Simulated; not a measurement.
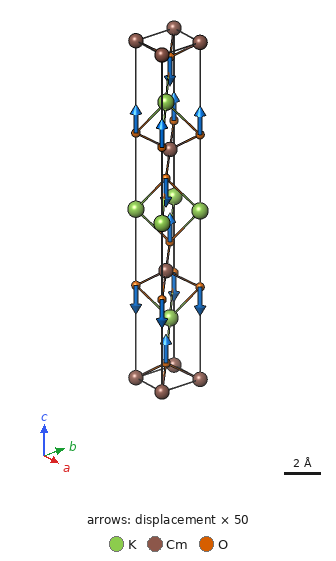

A relaxation of crystalline KCmO₂ (built on the NaFeO2 type) (coarse preliminary run). The starting structure is drawn; blue arrows show the displacements (the part carried along by the change of the cell is left out), magnified 50 times.

A ball-and-stick model of the conventional cell (3 times the calculation's cell), seen slightly off an axis. Lengths and directions refer to the drawn axes.

Case: volume 18.302 Å^3/atom.

Level of theory: DFT PBEsol, scalar-relativistic, plane waves, PAW.

Input file:
```yaml
crystal:
  lattice:
    - [1.8058698827, 1.0426194629, 6.4803826335]
    - [-1.8058698827, 1.0426194629, 6.4803826335]
    - [0.0, -2.0852389258, 6.4803826335]
  atoms:
    - { symbol: K, position: [0.5, 0.5, 0.5] }
    - { symbol: Cm, position: [0.0, 0.0, 0.0], spin: 7.01 }
    - { symbol: O, position: [0.2739026443, 0.2739026443, 0.2739026443] }
    - { symbol: O, position: [0.7260973557, 0.7260973557, 0.7260973557] }
basis:
  ecutwfc: 420
  ecutrho_ratio: 4
kpoints:
  mp_grid: { grid: [6, 6, 6] }
hamiltonian:
  xc: pbesol
scf:
  occupations: { method: gaussian, width: 0.05 }
output:
  forces: true
  stress: true
  eigenvalues: true
  populations: true
magnetization:
  spin_polarized: true
relax:
  f_tol: 0.04
  max_steps: 40
  cell: { stress_tol: 0.4, fix: [volume] }
```

Q: Atoms of which element are displaced furthest, and by how much?

A: Oxygen: up to 0.034 Å, against 0.000 Å for potassium.

Q: What did the optimiser do to the structure, and how much energy did it gain?

A: The largest moves relative to the cell, 0.034 Å, are those of O3 and O4. O3 goes along −c. K and Cm stay in place. The drawn cell changes at constant volume: a = b 3.612 → 3.624 Å (+0.3 %), c 19.441 → 19.307 Å (−0.7 %). Some distances before and after: K1–O3 2.949 → 2.920 Å, Cm2–O3 2.384 → 2.403 Å. The space group stays R-3m (No. 166). Over 1 accepted move (3 points after the start) the energy falls by 3.4 meV per atom. The largest force component goes from 0.35 to 0.016 eV/Å. Pressure: −3.86 GPa at the start and −5.08 GPa at the end. The line search rejected the trial step at point 1 of the run. The SCF was repeated once at an unchanged geometry on a basis and grid sized afresh for the cell, which shifted the energy by less than 0.05 meV per atom at most. The run may lie on a higher electronic state than the lowest, so the end point isn't shown to be the ground-state structure.

Run time: the PBEsol fixed-volume relaxation behind this (4 atoms in its input) took 26 s of wall time on 4 threads (processor not recorded). The program was a development build.
